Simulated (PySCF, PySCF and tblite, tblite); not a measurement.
# C8H11N: conformers and averaged spectra, part 3 of 3

PySCF and tblite. Atoms count from 0.

## 10. Averages: properties at PBE0/pcSseg-1 in chloroform

Job settings and geometry (Å):

```
{"job": {"study": "conf", "smiles": "CNCc1ccccc1", "search": {"seed": 2057, "n_embed": 90, "ff_keep": 18, "window": 3.0, "nmax": 8, "temps": [220, 260, 298.15, 340, 380], "t_ref": 298.15, "order": 0.0005}, "level": {"nmr": {"xc": "PBE0", "basis": "pcSseg-1", "solvent": "chloroform"}, "j": {"xc": "B3LYP", "basis": {"default": "6-31G*", "H": "pcJ-1"}, "nuclei": ["H", "F", "P", "Si", "B"]}}, "kind": "conf"}, "charge": 0, "multiplicity": 1}
C     -2.498183     0.255509     0.528534
N     -2.073905    -0.041886    -0.824258
C     -0.977004    -0.995561    -0.872100
C      0.293790    -0.375788    -0.351289
C      1.130538    -1.067924     0.512135
C      2.300806    -0.488091     0.971718
C      2.641658     0.793604     0.577265
C      1.808186     1.492716    -0.280540
C      0.643514     0.910297    -0.744508
H     -2.818944    -0.635624     1.090834
H     -3.323734     0.964122     0.493397
H     -1.665496     0.713755     1.062023
H     -2.860932    -0.404130    -1.354317
H     -1.194567    -1.917472    -0.302368
H     -0.828152    -1.276205    -1.920687
H      0.867268    -2.068440     0.827038
H      2.945027    -1.037660     1.642832
H      3.552954     1.247407     0.938422
H      2.069129     2.494603    -0.589466
H     -0.017100     1.447446    -1.407701
```

What it wrote:

```text
conformer  sym    E(xTB)   E(DFT)   G(298.15 K)  weight  dipole/D
    1     C1      0.000    0.399    0.626   0.1665    1.094
    2     C1      1.029    0.407    0.178   0.3545    1.373
    3     C1      0.993    0.000    0.000   0.4790    1.518

mean shielding (ppm) by class
class atoms           220 K      260 K   298.15 K      340 K      380 K
  0 C  0            149.375    149.351    149.337    149.329    149.324
  1 N  1            219.639    219.438    219.292    219.169    219.077
  2 C  2             126.83    126.804    126.787    126.775    126.766
  3 C  3             38.676     38.701      38.72     38.737      38.75
  4 C  4,8           52.838     52.841     52.842     52.842     52.841
  5 C  5,7           52.916     52.915     52.915     52.914     52.913
  6 C  6             54.455     54.457     54.459      54.46     54.461
  7 H  9,10,11        29.24     29.232     29.227     29.224     29.221
  8 H  12             30.88     30.908     30.928     30.945     30.957
  9 H  13,14         27.717     27.724     27.729     27.733     27.736
 10 H  15,19         23.769     23.775      23.78     23.785     23.788
 11 H  16,18         23.946     23.946     23.945     23.945     23.945
 12 H  17            24.052     24.052     24.051     24.051      24.05
```

Wall time 6.2 min (1 thread of Arm Neoverse V1, shared host). This counts the runs that the step sums up.

The search (ETKDG and KDG, MMFF94s, GFN2-xTB) embedded 90 structures, kept 3 distinct ones after the force field and 3 after xTB; 3 were carried on (window 3.0 kcal/mol at the search's own energies). Energies: PBE0/pcSseg-1 in chloroform with D3(BJ).

Conformer by conformer (298 K):

```csv
no.,group,mirror pair,ΔE xTB,ΔE DFT,ΔG,weight (%),μ (D),C0–N1–C2–C3 (°),N1–C2–C3–C4 (°),"A, B, C (GHz)"
1,C1,yes,0.00,0.40,0.63,16.6,1.09,-66,100,"3.39, 1.10, 0.98"
2,C1,yes,1.03,0.41,0.18,35.4,1.37,-179,142,"4.67, 0.90, 0.78"
3,C1,yes,0.99,0.00,0.00,47.9,1.52,-70,136,"3.52, 1.08, 0.97"
```

Energies in kcal/mol. ΔG holds xTB vibrations and rotation, symmetry numbers and mirror pairs.

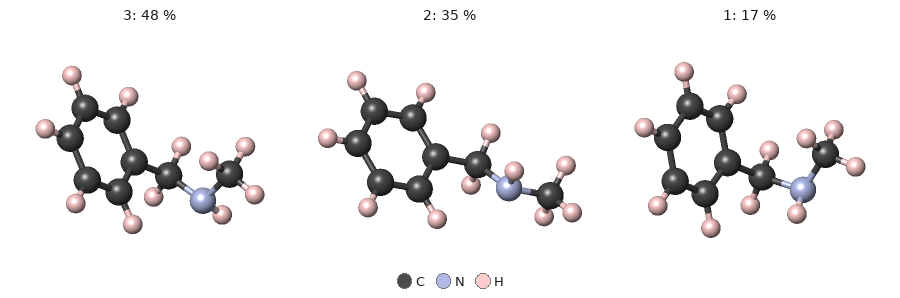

Conformers, most populated first.

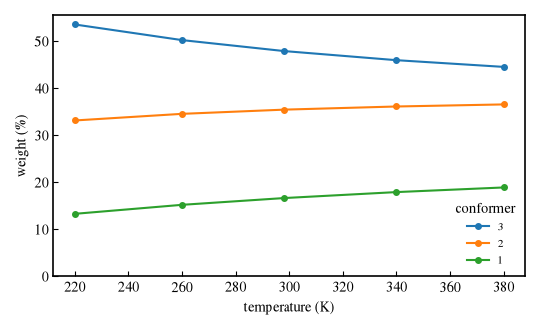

Weights against temperature.

How the weights hang on the way they are made:

```csv
scheme,3,2,1,mean μ (D)
DFT free energy,48,35,17,1.40
"DFT energy, symmetry counted",50,25,25,1.37
DFT energy alone,50,25,25,1.37
"xTB energy, symmetry counted",14,13,73,1.19
xTB free energy,17,23,60,1.23
lowest conformer only,100,0,0,1.52
equal weights,33,33,33,1.33
conformers found from three starts alone,0,100,0,1.37
```

Shifts against references run at the same level (15N NH3 269.8, 1H TMS 31.70, 13C TMS 187.6 ppm of shielding), by class of atoms, at 298 K:

```csv
atoms,environment,no. 3,no. 2,no. 1,average
C3,substituted aromatic carbon,149.1,149.1,147.7,148.9
"C4, C8",aromatic CH,135.0,134.1,135.4,134.7
"C5, C7",aromatic CH,134.7,134.6,134.8,134.7
C6,aromatic CH,133.1,133.2,133.0,133.1
C2,"sp3 CH2 bonded to N, on an aromatic ring",60.2,61.9,60.3,60.8
C0,methyl carbon bonded to N,37.4,40.3,36.5,38.3
"H15, H19",hydrogen on an aromatic CH,7.97,7.98,7.63,7.92
"H16, H18",hydrogen on an aromatic CH,7.75,7.73,7.79,7.75
H17,hydrogen on an aromatic CH,7.64,7.63,7.69,7.65
"H13, H14","hydrogen on an sp3 CH2 bonded to N, on an aromatic ring",4.06,3.93,3.81,3.97
"H9, H10, H11",hydrogen on a methyl carbon bonded to N,2.28,2.83,2.27,2.47
H12,hydrogen on an amine nitrogen,1.20,0.40,0.31,0.77
N1,amine nitrogen,47.9,51.8,55.5,50.6
```

Couplings (Hz, B3LYP/6-31G*+pcJ-1; one pair named for each class), from conformers that hold 100 % of the weight:

```csv
pair,bonds,no. 3,no. 2,no. 1,average
H13–H14,2,-12.8,-12.7,-14.0,-12.9
H9–H10,2,-12.2,-12.2,-12.1,-12.2
H15–H16,3,8.7,8.8,8.5,8.7
H16–H17,3,8.4,8.4,8.4,8.4
H9–H12,3,6.7,6.7,6.4,6.6
H12–H13,3,2.6,8.0,7.9,5.4
H15–H19,4,1.0,1.0,1.0,1.0
H13–H15,4,-0.8,-0.9,-0.2,-0.8
```

Effective distances for nuclear Overhauser effects, ⟨r⁻⁶⟩^(−1/6) over all pairs of two classes (Å): H12···H13 2.47; H16···H17 2.47; H9···H12 2.51; H15···H16 2.76; H13···H15 2.78; H9···H13 2.96; H12···H15 3.25; H9···H15 3.83.

## 11. What came out

What follows sums up all 3 parts.

| quantity | value |
| --- | --- |
| conformers | 3; the first in weight is no. 3 (C1), 48 % at 298 K |
| root-mean-square dipole | 1.40 D |
| averaged 13C shifts (PBE0/pcSseg-1 in chloroform) | 148.9, 134.7, 134.7, 133.1, 60.8, 38.3 ppm |
| averaged 1H shifts (PBE0/pcSseg-1 in chloroform) | 7.92, 7.75, 7.65, 3.97, 2.47, 0.77 ppm |

**Reading.** Conformer 3 leads with 48 % at 298 K, and its share goes from 54 % at 220 K to 45 % at 380 K. xTB puts no. 1 lowest, DFT no. 3. Among conformers over 5 %, H12 differs by 0.89 ppm, while the average moves by 0.08 ppm from 220 to 380 K. Among vicinal couplings, H12–H13 differs most between the conformers listed (2.6 for no. 3, 8.0 for no. 2, 7.9 for no. 1; average 5.4 Hz). Protons on O, N, S or Se exchange and bind to solvent, so their values hold for the lone molecule only.
